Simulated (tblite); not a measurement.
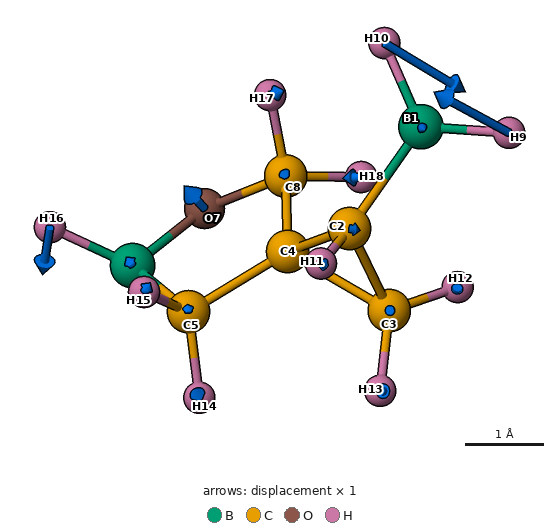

A relaxation of C5H10B2O. The starting structure is drawn; blue arrows show the displacements, at their true length. The two geometries are superimposed by the best rigid fit.

The picture is a ball-and-stick view, seen at a tilt.

These are results of GFN2-xTB geometry optimisation, gas phase in tblite, not measurements. 

### Describe the change and its energy.

An H atom moves most after the best rigid fit: 1.39 Å. By element the largest moves are H 1.39 Å, O 0.53 Å, B 0.16 Å, C 0.16 Å. Some distances before and after: B–O 1.470 → 1.331 Å, B–C 1.596 → 1.534 Å, C–C 1.531 → 1.479 Å, C–C 1.491 → 1.524 Å. Bond angles that change, for instance: C–B–H 116.6° → 129.7°, B–O–C 104.8° → 113.1°, B–C–C 112.3° → 120.2°. Among other motions, torsion angles change about B–C by about 85°. The energy falls by 151.3 kJ/mol in 98 geometry steps. Cost: 0.97 s on 1 thread of Arm Neoverse N1, with other jobs on the host.
